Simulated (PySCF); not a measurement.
# C₄H₁₂Pb: NMR shieldings

What do calculations give for the NMR shieldings of C₄H₁₂Pb (`[CH3][Pb]([CH3])([CH3])[CH3]`)?

Programs: PySCF 2.14.0, with routines of our own; each step states its level. All values are computed. Atoms count from 0.

## Step 1: The starting structure

17 atoms, charge 0, multiplicity 1; geometry from: GFN2-xTB.

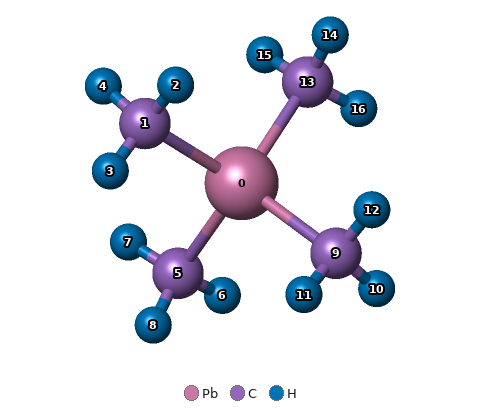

The starting geometry (lead pink, carbon purple, hydrogen blue); sticks join atoms by distance alone.

## Step 2: NMR shieldings: PBE0/pcJ-1 Pb:dyall-v2z, spin–orbit

Job settings and geometry (Å):

```
{"job": {"xc": "PBE0", "basis": {"default": "pcJ-1", "Pb": "dyall-v2z"}, "rel": "so", "kind": "hnmr"}, "charge": 0, "multiplicity": 1}
Pb     0.002820     0.001320    -0.002930
C     -0.007450    -0.014060     2.296190
H     -1.025570     0.065370     2.650840
H      0.567870     0.822310     2.668810
H      0.426650    -0.936510     2.656510
C      2.172770     0.003950    -0.769990
H      2.174490    -0.114610    -1.844480
H      2.717210    -0.814000    -0.318980
H      2.651600     0.938240    -0.511830
C     -1.083860     1.883900    -0.750940
H     -0.965550     1.974090    -1.821620
H     -0.664500     2.755870    -0.268490
H     -2.135220     1.811860    -0.510250
C     -1.080670    -1.872380    -0.776840
H     -2.052630    -1.951570    -0.309090
H     -0.495430    -2.749630    -0.538110
H     -1.202540    -1.804180    -1.848800
```

With the program's defaults for keys left out, this is: PBE0/pcJ-1 Pb:dyall-v2z GIAO NMR shielding, X2C with spin-orbit coupling, screened-nuclear two-electron part, Gaussian nuclei, gas phase.

Run with:

```bash
$ OMP_NUM_THREADS=1 python heavy_run.py task.json out
```

One launch serves the whole session: the jobs run in the order shown.

Log:

```text
spin-free SCF
coarse grid: 59048 points
cycle   1  E = -21045.1987594812  dE = -1.196e+00  |g| = 1.918e+00  |ddm| = 3.155e+00
cycle   2  E = -21045.1664106175  dE =  3.235e-02  |g| = 7.445e-01  |ddm| = 9.745e-01
cycle   3  E = -21045.2010526500  dE = -3.464e-02  |g| = 7.004e-01  |ddm| = 1.017e+00
cycle   4  E = -21045.2765899403  dE = -7.554e-02  |g| = 7.954e-02  |ddm| = 4.567e-01
cycle   5  E = -21045.2773963912  dE = -8.065e-04  |g| = 5.238e-03  |ddm| = 4.311e-02
cycle   6  E = -21045.2773987742  dE = -2.383e-06  |g| = 3.258e-03  |ddm| = 8.335e-03
cycle   7  E = -21045.2774004175  dE = -1.643e-06  |g| = 1.752e-04  |ddm| = 3.766e-03
final grid: 124280 points
cycle   8  E = -21045.2721424003  dE = -2.712e-04  |g| = 7.049e-02  |ddm| = 9.743e-04
cycle   9  E = -21045.2721423979  dE =  2.430e-09  |g| = 3.384e-04  |ddm| = 3.974e-04
cycle  10  E = -21045.2721423883  dE =  9.604e-09  |g| = 3.863e-04  |ddm| = 5.134e-04
cycle  11  E = -21045.2721424085  dE = -2.017e-08  |g| = 2.480e-05  |ddm| = 2.743e-04
cycle  12  E = -21045.2721424086  dE = -1.637e-10  |g| = 3.888e-06  |ddm| = 2.649e-05
converged SCF energy = -21045.2721424086
two-component SCF
cycle   1  E = -21031.5251331755  dE = -2.103e+04  |FDS-SDF| = 6.337e+02
cycle   2  E = -21070.0384776279  dE = -3.851e+01  |FDS-SDF| = 2.088e+00
cycle   3  E = -21070.0447904649  dE = -6.313e-03  |FDS-SDF| = 1.694e-01
cycle   4  E = -21070.0447972250  dE = -6.760e-06  |FDS-SDF| = 1.444e-01
cycle   5  E = -21070.0451846552  dE = -3.874e-04  |FDS-SDF| = 1.679e-02
cycle   6  E = -21070.0451966648  dE = -1.201e-05  |FDS-SDF| = 2.860e-03
cycle   7  E = -21070.0451977805  dE = -1.116e-06  |FDS-SDF| = 5.598e-04
cycle   8  E = -21070.0451978876  dE = -1.071e-07  |FDS-SDF| = 1.917e-04
cycle   9  E = -21070.0451978979  dE = -1.030e-08  |FDS-SDF| = 3.851e-05
converged, E = -21070.0451978979

Field gradients (au) and densities at the nuclei (bohr^-3)
atom        Vxx        Vyy        Vzz        centre      nuclear mean
  0 Pb    -0.0010    -0.0289     0.0299    2741265.881    2495462.873
  1 C     -0.0524    -0.0525     0.1050        125.756        125.753
  2 H     -0.1604    -0.1664     0.3268          0.478          0.478
  3 H     -0.1601    -0.1662     0.3262          0.478          0.478
  4 H     -0.1602    -0.1662     0.3264          0.478          0.478
  5 C     -0.0535    -0.0537     0.1073        125.756        125.754
  6 H     -0.1604    -0.1664     0.3268          0.478          0.478
  7 H     -0.1603    -0.1663     0.3266          0.478          0.478
  8 H     -0.1603    -0.1664     0.3267          0.478          0.478
  9 C     -0.0527    -0.0530     0.1057        125.756        125.754
 10 H     -0.1604    -0.1666     0.3270          0.478          0.478
 11 H     -0.1602    -0.1663     0.3265          0.478          0.478
 12 H     -0.1604    -0.1665     0.3269          0.478          0.478
 13 C     -0.0523    -0.0529     0.1052        125.756        125.753
 14 H     -0.1599    -0.1660     0.3259          0.478          0.478
 15 H     -0.1602    -0.1662     0.3264          0.478          0.478
 16 H     -0.1604    -0.1665     0.3268          0.478          0.478
without picture change
  0 Pb                          -0.0376                   7254282.046

Core orbital energies (eV)
atom   shell        mean    spread
  0 Pb 1s       -87915.981   0.000
  0 Pb 2s       -15759.551   0.000
  0 Pb 3s        -3801.203   0.000
  0 Pb 4s         -869.894   0.000
  0 Pb 5s         -148.691   0.000
  0 Pb 6s          -15.881   0.000
  0 Pb 2p1/2    -15130.420   0.000
  0 Pb 2p3/2    -12947.884   0.000
  0 Pb 3p1/2     -3517.344   0.000
  0 Pb 3p3/2     -3027.925   0.000
  0 Pb 4p1/2      -746.630   0.000
  0 Pb 4p3/2      -626.267   0.000
  0 Pb 5p1/2      -106.112   0.000
  0 Pb 5p3/2       -83.583   0.000
  0 Pb 3d3/2     -2562.267   0.000
  0 Pb 3d5/2     -2458.181   0.000
  0 Pb 4d3/2      -425.287   0.000
  0 Pb 4d5/2      -402.536   0.002
  0 Pb 5d3/2       -24.295   0.001
  0 Pb 5d5/2       -21.642   0.118
  0 Pb 4f5/2      -140.575   0.001
  0 Pb 4f7/2      -135.533   0.002

Shielding tensors (ppm)
atom      isotropic    diamagn.    paramagn.     s11        s22        s33       span
  0 Pb    10905.16     8812.65     2092.51   10903.36   10904.55   10907.58       4.22
  1 C       184.87      251.17      -66.30     182.01     182.11     190.51       8.50
  2 H        30.93       31.07       -0.14      23.85      27.87      41.07      17.22
  3 H        30.91       31.03       -0.12      23.85      27.82      41.07      17.22
  4 H        30.91       31.04       -0.13      23.84      27.83      41.06      17.22
  5 C       184.81      251.12      -66.32     181.80     182.11     190.51       8.71
  6 H        30.91       31.03       -0.12      23.82      27.87      41.05      17.23
  7 H        30.91       31.03       -0.12      23.83      27.86      41.06      17.24
  8 H        30.90       31.02       -0.12      23.82      27.83      41.04      17.22
  9 C       184.92      251.21      -66.28     182.05     182.13     190.59       8.53
 10 H        30.91       31.03       -0.13      23.82      27.84      41.07      17.26
 11 H        30.92       31.05       -0.13      23.80      27.89      41.07      17.27
 12 H        30.92       31.06       -0.14      23.80      27.89      41.06      17.26
 13 C       184.90      251.19      -66.28     181.74     182.42     190.55       8.80
 14 H        30.91       31.04       -0.13      23.82      27.85      41.07      17.25
 15 H        30.91       31.05       -0.13      23.80      27.88      41.06      17.26
 16 H        30.91       31.04       -0.13      23.81      27.85      41.07      17.26
```

Wall time 8 min (1 thread of Intel Xeon 6975P-C, shared host); peak memory 2.8 GiB.

From this job:

```
                       quantity        value
energy from spin-orbit coupling  -24.7731 Eh
```

## Step 3: NMR shieldings: PBE0/pcJ-1 Pb:dyall-v2z, spin–orbit

The job, as its differences from that of step 2:

```diff
@@ -1,2 +1,2 @@
-{"job": {"xc": "PBE0", "basis": {"default": "pcJ-1", "Pb": "dyall-v2z"}, "rel": "so", "kind": "hnmr"}, "charge": 0, "multiplicity": 1}
+{"job": {"xc": "PBE0", "basis": {"default": "pcJ-1", "Pb": "dyall-v2z"}, "rel": "so", "snso": false, "kind": "hnmr"}, "charge": 0, "multiplicity": 1}
 Pb     0.002820     0.001320    -0.002930
```

With the program's defaults for keys left out, this is: PBE0/pcJ-1 Pb:dyall-v2z GIAO NMR shielding, X2C with spin-orbit coupling, one-electron part alone, Gaussian nuclei, gas phase.

Log:

```text
spin-free SCF
coarse grid: 59048 points
cycle   1  E = -21045.1987594812  dE = -1.196e+00  |g| = 1.918e+00  |ddm| = 3.155e+00
cycle   2  E = -21045.1664106175  dE =  3.235e-02  |g| = 7.445e-01  |ddm| = 9.745e-01
cycle   3  E = -21045.2010526500  dE = -3.464e-02  |g| = 7.004e-01  |ddm| = 1.017e+00
cycle   4  E = -21045.2765899403  dE = -7.554e-02  |g| = 7.954e-02  |ddm| = 4.567e-01
cycle   5  E = -21045.2773963912  dE = -8.065e-04  |g| = 5.238e-03  |ddm| = 4.311e-02
cycle   6  E = -21045.2773987742  dE = -2.383e-06  |g| = 3.258e-03  |ddm| = 8.335e-03
cycle   7  E = -21045.2774004175  dE = -1.643e-06  |g| = 1.752e-04  |ddm| = 3.766e-03
final grid: 124280 points
cycle   8  E = -21045.2721424003  dE = -2.712e-04  |g| = 7.049e-02  |ddm| = 9.743e-04
cycle   9  E = -21045.2721423979  dE =  2.430e-09  |g| = 3.384e-04  |ddm| = 3.974e-04
cycle  10  E = -21045.2721423883  dE =  9.604e-09  |g| = 3.863e-04  |ddm| = 5.134e-04
cycle  11  E = -21045.2721424085  dE = -2.017e-08  |g| = 2.480e-05  |ddm| = 2.743e-04
cycle  12  E = -21045.2721424086  dE = -1.637e-10  |g| = 3.888e-06  |ddm| = 2.649e-05
converged SCF energy = -21045.2721424086
two-component SCF
cycle   1  E = -21030.7814859188  dE = -2.103e+04  |FDS-SDF| = 6.490e+02
cycle   2  E = -21071.4611035111  dE = -4.068e+01  |FDS-SDF| = 2.160e+00
cycle   3  E = -21071.4679824986  dE = -6.879e-03  |FDS-SDF| = 1.813e-01
cycle   4  E = -21071.4679900837  dE = -7.585e-06  |FDS-SDF| = 1.537e-01
cycle   5  E = -21071.4684276588  dE = -4.376e-04  |FDS-SDF| = 1.788e-02
cycle   6  E = -21071.4684412013  dE = -1.354e-05  |FDS-SDF| = 3.064e-03
cycle   7  E = -21071.4684424691  dE = -1.268e-06  |FDS-SDF| = 5.841e-04
cycle   8  E = -21071.4684425854  dE = -1.163e-07  |FDS-SDF| = 2.028e-04
cycle   9  E = -21071.4684425969  dE = -1.150e-08  |FDS-SDF| = 4.068e-05
converged, E = -21071.4684425969

Field gradients (au) and densities at the nuclei (bohr^-3)
atom        Vxx        Vyy        Vzz        centre      nuclear mean
  0 Pb    -0.0010    -0.0288     0.0299    2742380.441    2496517.253
  1 C     -0.0527    -0.0527     0.1054        125.756        125.754
  2 H     -0.1604    -0.1664     0.3268          0.478          0.478
  3 H     -0.1601    -0.1661     0.3262          0.478          0.478
  4 H     -0.1602    -0.1662     0.3264          0.478          0.478
  5 C     -0.0537    -0.0539     0.1077        125.756        125.754
  6 H     -0.1604    -0.1664     0.3268          0.478          0.478
  7 H     -0.1603    -0.1663     0.3266          0.478          0.478
  8 H     -0.1603    -0.1663     0.3267          0.478          0.478
  9 C     -0.0529    -0.0532     0.1061        125.756        125.754
 10 H     -0.1604    -0.1665     0.3269          0.478          0.478
 11 H     -0.1602    -0.1663     0.3265          0.478          0.478
 12 H     -0.1604    -0.1665     0.3269          0.478          0.478
 13 C     -0.0525    -0.0531     0.1056        125.756        125.754
 14 H     -0.1599    -0.1659     0.3259          0.478          0.478
 15 H     -0.1602    -0.1662     0.3264          0.478          0.478
 16 H     -0.1604    -0.1665     0.3268          0.478          0.478
without picture change
  0 Pb                          -0.0376                   7254216.540

Core orbital energies (eV)
atom   shell        mean    spread
  0 Pb 1s       -87914.463   0.000
  0 Pb 2s       -15759.116   0.000
  0 Pb 3s        -3801.068   0.000
  0 Pb 4s         -869.859   0.000
  0 Pb 5s         -148.683   0.000
  0 Pb 6s          -15.879   0.000
  0 Pb 2p1/2    -15174.073   0.000
  0 Pb 2p3/2    -12932.316   0.000
  0 Pb 3p1/2     -3526.977   0.000
  0 Pb 3p3/2     -3024.369   0.000
  0 Pb 4p1/2      -749.016   0.000
  0 Pb 4p3/2      -625.398   0.000
  0 Pb 5p1/2      -106.568   0.000
  0 Pb 5p3/2       -83.420   0.000
  0 Pb 3d3/2     -2571.159   0.000
  0 Pb 3d5/2     -2452.478   0.000
  0 Pb 4d3/2      -427.237   0.000
  0 Pb 4d5/2      -401.300   0.002
  0 Pb 5d3/2       -24.525   0.001
  0 Pb 5d5/2       -21.500   0.120
  0 Pb 4f5/2      -142.083   0.001
  0 Pb 4f7/2      -134.421   0.002

Shielding tensors (ppm)
atom      isotropic    diamagn.    paramagn.     s11        s22        s33       span
  0 Pb    10891.31     8815.65     2075.66   10889.50   10890.68   10893.76       4.25
  1 C       184.61      251.17      -66.56     181.96     182.05     189.83       7.87
  2 H        30.91       31.06       -0.15      23.80      27.86      41.06      17.27
  3 H        30.89       31.03       -0.14      23.80      27.80      41.07      17.27
  4 H        30.89       31.03       -0.15      23.79      27.81      41.06      17.27
  5 C       184.54      251.12      -66.58     181.75     182.06     189.83       8.08
  6 H        30.89       31.03       -0.14      23.77      27.85      41.05      17.28
  7 H        30.89       31.02       -0.13      23.78      27.84      41.06      17.28
  8 H        30.88       31.01       -0.14      23.77      27.81      41.04      17.27
  9 C       184.66      251.21      -66.54     182.00     182.07     189.91       7.91
 10 H        30.89       31.03       -0.14      23.77      27.82      41.07      17.30
 11 H        30.90       31.04       -0.15      23.75      27.87      41.07      17.32
 12 H        30.90       31.05       -0.16      23.75      27.87      41.06      17.31
 13 C       184.64      251.19      -66.54     181.69     182.37     189.87       8.18
 14 H        30.89       31.03       -0.15      23.77      27.83      41.06      17.30
 15 H        30.89       31.04       -0.15      23.75      27.87      41.06      17.31
 16 H        30.89       31.04       -0.15      23.76      27.83      41.07      17.31
```

Wall time 7.9 min (1 thread of Intel Xeon 6975P-C, shared host); peak memory 2.8 GiB.

In short:

```
                       quantity        value
energy from spin-orbit coupling  -26.1963 Eh
```

## Step 4: NMR shieldings: PBE0/pcJ-1 Pb:dyall-v2z, spin-free

The job, as its differences from that of step 3:

```diff
@@ -1,2 +1,2 @@
-{"job": {"xc": "PBE0", "basis": {"default": "pcJ-1", "Pb": "dyall-v2z"}, "rel": "so", "snso": false, "kind": "hnmr"}, "charge": 0, "multiplicity": 1}
+{"job": {"xc": "PBE0", "basis": {"default": "pcJ-1", "Pb": "dyall-v2z"}, "rel": "sf", "kind": "hnmr"}, "charge": 0, "multiplicity": 1}
 Pb     0.002820     0.001320    -0.002930
```

With the program's defaults for keys left out, this is: PBE0/pcJ-1 Pb:dyall-v2z GIAO NMR shielding, spin-free X2C, Gaussian nuclei, gas phase.

Log:

```text
spin-free SCF
coarse grid: 59048 points
cycle   1  E = -21045.1987594812  dE = -1.196e+00  |g| = 1.918e+00  |ddm| = 3.155e+00
cycle   2  E = -21045.1664106175  dE =  3.235e-02  |g| = 7.445e-01  |ddm| = 9.745e-01
cycle   3  E = -21045.2010526500  dE = -3.464e-02  |g| = 7.004e-01  |ddm| = 1.017e+00
cycle   4  E = -21045.2765899403  dE = -7.554e-02  |g| = 7.954e-02  |ddm| = 4.567e-01
cycle   5  E = -21045.2773963912  dE = -8.065e-04  |g| = 5.238e-03  |ddm| = 4.311e-02
cycle   6  E = -21045.2773987742  dE = -2.383e-06  |g| = 3.258e-03  |ddm| = 8.335e-03
cycle   7  E = -21045.2774004175  dE = -1.643e-06  |g| = 1.752e-04  |ddm| = 3.766e-03
final grid: 124280 points
cycle   8  E = -21045.2721424003  dE = -2.712e-04  |g| = 7.049e-02  |ddm| = 9.743e-04
cycle   9  E = -21045.2721423979  dE =  2.430e-09  |g| = 3.384e-04  |ddm| = 3.974e-04
cycle  10  E = -21045.2721423883  dE =  9.604e-09  |g| = 3.863e-04  |ddm| = 5.134e-04
cycle  11  E = -21045.2721424085  dE = -2.017e-08  |g| = 2.480e-05  |ddm| = 2.743e-04
cycle  12  E = -21045.2721424086  dE = -1.637e-10  |g| = 3.888e-06  |ddm| = 2.649e-05
converged SCF energy = -21045.2721424086
check of the scalar solution
cycle   1  E = -21045.2721424086  dE = -2.105e+04  |FDS-SDF| = 3.888e-06
cycle   2  E = -21045.2721424087  dE = -1.128e-10  |FDS-SDF| = 5.066e-06
converged, E = -21045.2721424087

Field gradients (au) and densities at the nuclei (bohr^-3)
atom        Vxx        Vyy        Vzz        centre      nuclear mean
  0 Pb    -0.0005    -0.0283     0.0288    2717500.027    2473066.382
  1 C     -0.0495    -0.0496     0.0991        125.754        125.752
  2 H     -0.1604    -0.1665     0.3269          0.478          0.478
  3 H     -0.1600    -0.1663     0.3263          0.478          0.478
  4 H     -0.1601    -0.1664     0.3265          0.478          0.478
  5 C     -0.0506    -0.0508     0.1014        125.754        125.752
  6 H     -0.1604    -0.1665     0.3269          0.478          0.478
  7 H     -0.1603    -0.1664     0.3267          0.478          0.478
  8 H     -0.1603    -0.1665     0.3268          0.478          0.478
  9 C     -0.0497    -0.0501     0.0998        125.754        125.752
 10 H     -0.1604    -0.1667     0.3271          0.478          0.478
 11 H     -0.1602    -0.1664     0.3266          0.478          0.478
 12 H     -0.1604    -0.1666     0.3270          0.478          0.478
 13 C     -0.0493    -0.0500     0.0993        125.754        125.752
 14 H     -0.1599    -0.1661     0.3260          0.478          0.478
 15 H     -0.1602    -0.1663     0.3265          0.478          0.478
 16 H     -0.1603    -0.1666     0.3269          0.478          0.478
without picture change
  0 Pb                          -0.0377                   7255540.125

Core orbital energies (eV)
atom   shell        mean    spread
  0 Pb 1s       -87941.450   0.000
  0 Pb 2s       -15765.862   0.000
  0 Pb 3s        -3803.168   0.000
  0 Pb 4s         -870.522   0.000
  0 Pb 5s         -148.879   0.000
  0 Pb 6s          -15.921   0.000
  0 Pb 2p       -13594.869   0.000
  0 Pb 3p        -3174.640   0.000
  0 Pb 4p         -662.342   0.000
  0 Pb 5p          -90.312   0.000
  0 Pb 3d        -2500.434   0.000
  0 Pb 4d         -411.836   0.001
  0 Pb 5d          -22.774   0.173
  0 Pb 4f         -137.953   0.003

Shielding tensors (ppm)
atom      isotropic    diamagn.    paramagn.     s11        s22        s33       span
  0 Pb     5490.56    10307.02    -4816.46    5488.56    5489.68    5493.45       4.89
  1 C       182.76      252.24      -69.47     173.94     174.11     200.23      26.29
  2 H        31.40       31.05        0.36      24.98      28.25      40.98      16.00
  3 H        31.39       31.02        0.37      24.97      28.21      40.99      16.02
  4 H        31.39       31.02        0.37      24.96      28.21      40.98      16.02
  5 C       182.66      252.19      -69.53     173.65     174.01     200.32      26.67
  6 H        31.39       31.01        0.37      24.95      28.24      40.97      16.01
  7 H        31.39       31.01        0.38      24.96      28.23      40.97      16.02
  8 H        31.38       31.00        0.38      24.96      28.21      40.96      16.00
  9 C       182.80      252.27      -69.47     173.97     174.14     200.30      26.33
 10 H        31.39       31.01        0.37      24.95      28.21      40.99      16.04
 11 H        31.39       31.03        0.36      24.94      28.25      40.98      16.04
 12 H        31.39       31.04        0.36      24.95      28.26      40.97      16.03
 13 C       182.79      252.25      -69.46     173.74     174.36     200.28      26.53
 14 H        31.39       31.02        0.37      24.96      28.23      40.98      16.02
 15 H        31.39       31.03        0.36      24.94      28.25      40.97      16.03
 16 H        31.39       31.02        0.37      24.95      28.22      40.99      16.04
```

Wall time 2.6 min (1 thread of Intel Xeon 6975P-C, shared host); peak memory 2.1 GiB.

## Step 5: Shieldings side by side

```
                                                                  run      Pb0     C5     C9     C1    C13   H14    H8     time
                          step 2, PBE0/pcJ-1 Pb:dyall-v2z, spin–orbit  10905.2  184.8  184.9  184.9  184.9  30.9  30.9    8 min
step 3, PBE0/pcJ-1 Pb:dyall-v2z, spin–orbit (one-electron part alone)  10891.3  184.5  184.7  184.6  184.6  30.9  30.9  7.9 min
                           step 4, PBE0/pcJ-1 Pb:dyall-v2z, spin-free   5490.6  182.7  182.8  182.8  182.8  31.4  31.4  2.6 min
```

## Step 6: Summary of results

| quantity | value |
| --- | --- |
| energy from spin-orbit coupling (step 2, PBE0/pcJ-1 Pb:dyall-v2z, spin–orbit) | -24.7731 Eh |
| shieldings (step 2, PBE0/pcJ-1 Pb:dyall-v2z, spin–orbit) | Pb0 10905.2, C1 184.9, C5 184.8, C9 184.9, C13 184.9 ppm |
| energy from spin-orbit coupling (step 3, PBE0/pcJ-1 Pb:dyall-v2z, spin–orbit (one-electron part alone)) | -26.1963 Eh |
| shieldings (step 3, PBE0/pcJ-1 Pb:dyall-v2z, spin–orbit (one-electron part alone)) | Pb0 10891.3, C1 184.6, C5 184.5, C9 184.7, C13 184.6 ppm |
| shieldings (step 4, PBE0/pcJ-1 Pb:dyall-v2z, spin-free) | Pb0 5490.6, C1 182.8, C5 182.7, C9 182.8, C13 182.8 ppm |

What this shows: Pb0 moves most between the runs, by 5415 ppm; the labels say what changes from run to run. The geometry comes from tight binding, which is rough for metal atoms, and these values hang on it.
